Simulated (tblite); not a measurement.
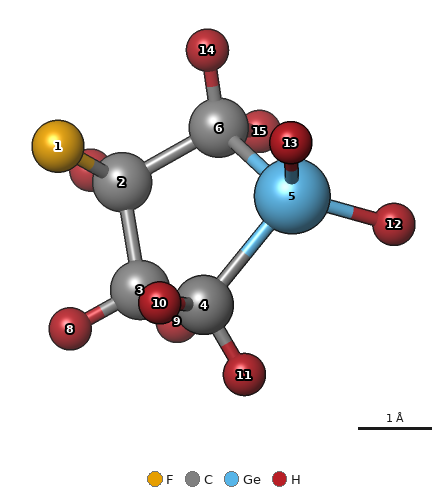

Fig. 1: The starting structure (ball-and-stick view, seen at a tilt; atoms are numbered from 1 in the order of the input). Sticks mark near contacts. Bond lengths as drawn: C–C 1.52 to 1.54 Å, C–F 1.38 Å, C–Ge 1.93 to 1.94 Å, C–H 1.09 to 1.12 Å and Ge–H 1.54 to 1.55 Å.

**Geometry relaxation, with input and output: C₄H₉FGe**

C₄H₉FGe, computed with GFN2-xTB geometry optimisation, gas phase (tblite 0.8.0).

## Input file
```
{"job": {"xc": "GFN2-xTB", "basis": "xTB", "kind": "relax"}, "charge": 0, "multiplicity": 1}
F      0.790300    -0.674900    -1.897000
C      0.268200    -1.087300    -0.687300
C     -1.118100    -0.493500    -0.470300
C     -1.007800     1.004600    -0.150700
Ge     0.615600     1.157800     0.891500
C      1.191000    -0.628500     0.447600
H      0.213000    -2.198200    -0.689700
H     -1.742800    -0.629100    -1.379200
H     -1.619500    -1.015900     0.374200
H     -0.911500     1.590400    -1.070600
H     -1.885500     1.348300     0.440700
H      0.327500     1.300900     2.402000
H      1.550800     2.235700     0.290700
H      2.264500    -0.635900     0.131100
H      1.059900    -1.266400     1.345000
```

The first line tells a small driver script what to run in tblite; the rest is the geometry in Å.

Launch command:
```bash
OMP_NUM_THREADS=1 python <driver script> task.json out
```

## Log
```
step      E/eV     max force
  0    -538.60425    1.385
  1    -538.70096    0.553
  2    -538.73868    0.387
  3    -538.76231    0.370
  4    -538.78492    0.444
  5    -538.79882    0.287
  6    -538.81231    0.419
  7    -538.82481    0.402
  8    -538.83272    0.238
  9    -538.83568    0.111
 10    -538.83707    0.101
 11    -538.83854    0.119
 12    -538.84045    0.170
 13    -538.84220    0.128
 14    -538.84345    0.093
 15    -538.84451    0.079
 16    -538.84586    0.143
 17    -538.84751    0.158
 18    -538.84915    0.110
 19    -538.85069    0.108
 20    -538.85260    0.144
 21    -538.85528    0.239
 22    -538.85811    0.235
 23    -538.86006    0.123
 24    -538.86118    0.079
 25    -538.86207    0.091
 26    -538.86315    0.136
 27    -538.86411    0.110
 28    -538.86466    0.061
 29    -538.86497    0.046
 30    -538.86530    0.069
 31    -538.86570    0.082
 32    -538.86603    0.056
 33    -538.86625    0.053
 34    -538.86642    0.041
 35    -538.86662    0.061
 36    -538.86681    0.050
 37    -538.86694    0.034
 38    -538.86704    0.035
 39    -538.86716    0.045
 40    -538.86737    0.067
 41    -538.86765    0.065
 42    -538.86794    0.050
 43    -538.86819    0.041
 44    -538.86846    0.070
 45    -538.86883    0.101
 46    -538.86934    0.102
 47    -538.86988    0.064
 48    -538.87030    0.046
 49    -538.87060    0.057
 50    -538.87085    0.069
 51    -538.87114    0.060
 52    -538.87151    0.052
 53    -538.87196    0.061
 54    -538.87242    0.056
 55    -538.87282    0.051
 56    -538.87314    0.051
 57    -538.87349    0.043
 58    -538.87386    0.055
 59    -538.87415    0.047
 60    -538.87436    0.031
 61    -538.87449    0.030
 62    -538.87461    0.027
 63    -538.87470    0.026
 64    -538.87478    0.017
 65    -538.87483    0.013
 66    -538.87486    0.015
 67    -538.87488    0.013
 68    -538.87489    0.007
 69    -538.87490    0.007
 70    -538.87491    0.007
 71    -538.87491    0.006
 72    -538.87491    0.005
 73    -538.87492    0.004
 74    -538.87492    0.003
 75    -538.87492    0.002
```

## Trajectory as extended XYZ (Å, eV, eV/Å), 7 of the 12 frames kept, from step=0 to step=75
```
15
Properties=species:S:1:pos:R:3:forces:R:3 step=0 energy=-538.60425
F     0.7903   -0.6749   -1.8970   -0.1540  -0.0200   0.1980
C     0.2682   -1.0873   -0.6873    0.1070  -0.5190   0.7600
C    -1.1181   -0.4935   -0.4703   -0.7990   0.1270  -0.2480
C    -1.0078    1.0046   -0.1507   -0.8670   0.1200   0.1400
Ge    0.6156    1.1578    0.8915    0.4910   1.2150   0.4490
C     1.1910   -0.6285    0.4476    1.0080  -0.6530   0.0880
H     0.2130   -2.1982   -0.6897    0.0720   0.4010  -0.3750
H    -1.7428   -0.6291   -1.3792    0.3340  -0.1030   0.4720
H    -1.6195   -1.0159    0.3742    0.4260   0.1910  -0.5120
H    -0.9115    1.5904   -1.0706   -0.2690  -0.1060   0.1760
H    -1.8855    1.3483    0.4407    0.3350  -0.1520  -0.7260
H     0.3275    1.3009    2.4020    0.2830   0.1460  -0.5010
H     1.5508    2.2357    0.2907   -0.3060  -0.3000   0.5280
H     2.2645   -0.6359    0.1311   -0.8800  -0.3890   0.2280
H     1.0599   -1.2664    1.3450    0.2180   0.0390  -0.6770
15
Properties=species:S:1:pos:R:3:forces:R:3 step=13 energy=-538.84220
F     0.7760   -0.6027   -1.8381    0.0000   0.0320  -0.0330
C     0.2612   -1.0861   -0.6450    0.0230   0.0250  -0.0230
C    -1.1340   -0.4929   -0.4619    0.0080  -0.0120   0.0450
C    -1.0443    1.0044   -0.1657    0.0610   0.0350   0.0280
Ge    0.6311    1.1910    0.8867   -0.0840  -0.0850  -0.0450
C     1.2103   -0.6621    0.4671   -0.0400   0.0580   0.0410
H     0.2104   -2.1781   -0.7546    0.0320   0.0330  -0.0640
H    -1.7226   -0.6817   -1.3622   -0.0010  -0.0140   0.0360
H    -1.6039   -1.0100    0.3736   -0.0270  -0.0530   0.0530
H    -0.9635    1.5682   -1.0946    0.0190  -0.0140  -0.0020
H    -1.9391    1.3483    0.3521    0.0390   0.0020  -0.0300
H     0.4259    1.4024    2.3639   -0.0020  -0.0030  -0.0100
H     1.5578    2.2712    0.4201    0.0380   0.0200  -0.0380
H     2.2376   -0.7409    0.1122   -0.0700  -0.0200   0.0480
H     1.0928   -1.3229    1.3245    0.0040  -0.0040  -0.0060
15
Properties=species:S:1:pos:R:3:forces:R:3 step=27 energy=-538.86411
F     0.7599   -0.4209   -1.8009    0.0220  -0.0210   0.0020
C     0.2685   -1.0511   -0.6650   -0.0150   0.0020  -0.0090
C    -1.1401   -0.5185   -0.4200    0.0110   0.0030  -0.0050
C    -1.0389    0.9879   -0.1752   -0.0330  -0.0060  -0.0370
Ge    0.6292    1.1805    0.8720    0.0610   0.0880   0.0240
C     1.1860   -0.6797    0.4885   -0.0150  -0.0250   0.0000
H     0.2726   -2.1259   -0.8857   -0.0010   0.0080  -0.0290
H    -1.7751   -0.7346   -1.2819    0.0130  -0.0100   0.0230
H    -1.5522   -1.0325    0.4507    0.0260   0.0240  -0.0060
H    -0.9249    1.4978   -1.1304    0.0030   0.0340  -0.0320
H    -1.9350    1.3804    0.2980   -0.0300  -0.0280   0.0510
H     0.4327    1.4305    2.3442   -0.0010   0.0000  -0.0060
H     1.5819    2.2307    0.3715   -0.0350  -0.0410  -0.0020
H     2.2236   -0.7905    0.1831    0.0090  -0.0070  -0.0020
H     1.0075   -1.3462    1.3292   -0.0170  -0.0230   0.0280
15
Properties=species:S:1:pos:R:3:forces:R:3 step=40 energy=-538.86737
F     0.7818   -0.3965   -1.7921   -0.0050   0.0020  -0.0030
C     0.2753   -1.0460   -0.6742    0.0090   0.0100   0.0150
C    -1.1331   -0.5176   -0.4227    0.0010   0.0160   0.0020
C    -1.0437    0.9898   -0.1794    0.0020   0.0100   0.0120
Ge    0.6330    1.1822    0.8643   -0.0500  -0.0420  -0.0170
C     1.1765   -0.6900    0.4968    0.0100   0.0060   0.0070
H     0.2806   -2.1163   -0.9173    0.0020   0.0180   0.0030
H    -1.7831   -0.7485   -1.2684    0.0120   0.0050  -0.0030
H    -1.5215   -1.0233    0.4632   -0.0150  -0.0130  -0.0190
H    -0.9466    1.5137   -1.1303   -0.0050  -0.0200   0.0070
H    -1.9390    1.3644    0.3133    0.0160  -0.0180   0.0090
H     0.4362    1.4453    2.3328    0.0070   0.0130   0.0100
H     1.5853    2.2148    0.3463    0.0310   0.0210  -0.0210
H     2.2195   -0.8084    0.2111   -0.0100  -0.0180   0.0060
H     0.9742   -1.3556    1.3346   -0.0050   0.0110  -0.0090
15
Properties=species:S:1:pos:R:3:forces:R:3 step=47 energy=-538.86988
F     0.8006   -0.3628   -1.7792    0.0060   0.0270   0.0040
C     0.2854   -1.0358   -0.6795   -0.0010  -0.0110   0.0010
C    -1.1283   -0.5220   -0.4320   -0.0090  -0.0050   0.0080
C    -1.0525    0.9813   -0.1671    0.0150   0.0300   0.0160
Ge    0.6414    1.1873    0.8435    0.0570   0.0110   0.0280
C     1.1663   -0.6968    0.5100   -0.0010   0.0170   0.0130
H     0.2999   -2.0995   -0.9424    0.0010  -0.0420  -0.0100
H    -1.7728   -0.7442   -1.2831    0.0140   0.0000  -0.0410
H    -1.5200   -1.0473    0.4395   -0.0180  -0.0150   0.0270
H    -0.9981    1.5178   -1.1127    0.0100   0.0240  -0.0100
H    -1.9313    1.3363    0.3659   -0.0400  -0.0110  -0.0030
H     0.4600    1.4907    2.3089    0.0110  -0.0030  -0.0150
H     1.6115    2.2003    0.3031   -0.0410  -0.0370  -0.0170
H     2.2139   -0.8454    0.2594   -0.0030   0.0040  -0.0160
H     0.9196   -1.3519    1.3437    0.0010   0.0100   0.0140
15
Properties=species:S:1:pos:R:3:forces:R:3 step=61 energy=-538.87449
F     0.8363   -0.3097   -1.7367    0.0020  -0.0020   0.0080
C     0.2975   -1.0267   -0.6737   -0.0040  -0.0080  -0.0030
C    -1.1264   -0.5267   -0.4554    0.0100   0.0040   0.0080
C    -1.0699    0.9693   -0.1327   -0.0030  -0.0010  -0.0060
Ge    0.6557    1.1877    0.8246   -0.0050   0.0110   0.0070
C     1.1500   -0.7085    0.5418   -0.0090  -0.0120  -0.0120
H     0.3285   -2.0815   -0.9715   -0.0030  -0.0100   0.0010
H    -1.7329   -0.7208   -1.3424    0.0170   0.0140   0.0200
H    -1.5509   -1.0845    0.3810    0.0070  -0.0040  -0.0130
H    -1.0556    1.5493   -1.0547   -0.0110  -0.0130  -0.0040
H    -1.9436    1.2784    0.4380    0.0100   0.0060  -0.0050
H     0.5366    1.5612    2.2775    0.0100   0.0110   0.0160
H     1.6078    2.1530    0.1844   -0.0090  -0.0030  -0.0030
H     2.1993   -0.8885    0.3201   -0.0020   0.0150   0.0010
H     0.8631   -1.3440    1.3777   -0.0120  -0.0090  -0.0150
15
Properties=species:S:1:pos:R:3:forces:R:3 step=75 energy=-538.87492
F     0.8425   -0.3044   -1.7324    0.0010   0.0000  -0.0010
C     0.2999   -1.0255   -0.6744    0.0000   0.0000   0.0000
C    -1.1244   -0.5267   -0.4578    0.0000  -0.0010   0.0000
C    -1.0724    0.9675   -0.1275    0.0000   0.0000  -0.0010
Ge    0.6555    1.1882    0.8254   -0.0020  -0.0010   0.0010
C     1.1456   -0.7106    0.5458    0.0010   0.0000   0.0000
H     0.3315   -2.0796   -0.9752    0.0000   0.0000   0.0000
H    -1.7264   -0.7143   -1.3483   -0.0010   0.0000   0.0010
H    -1.5514   -1.0918    0.3719   -0.0010  -0.0010   0.0000
H    -1.0643    1.5496   -1.0481    0.0000   0.0020   0.0010
H    -1.9449    1.2723    0.4469    0.0010  -0.0010  -0.0010
H     0.5531    1.5768    2.2765    0.0000   0.0010   0.0020
H     1.6038    2.1443    0.1673    0.0020   0.0010  -0.0010
H     2.1965   -0.8889    0.3314    0.0010   0.0000  -0.0010
H     0.8509   -1.3489    1.3766   -0.0010   0.0000   0.0000
```

## Results in brief

| quantity | value |
| --- | --- |
| outcome | converged |
| total energy | −538.8749 eV |
| hardware | 1 CPU thread, shared host |
| wall time | 0.63 s |
| peak memory | 0.18 GiB |

Hardware: one thread of Intel Xeon Platinum 8259CL. The machine was shared with other jobs.
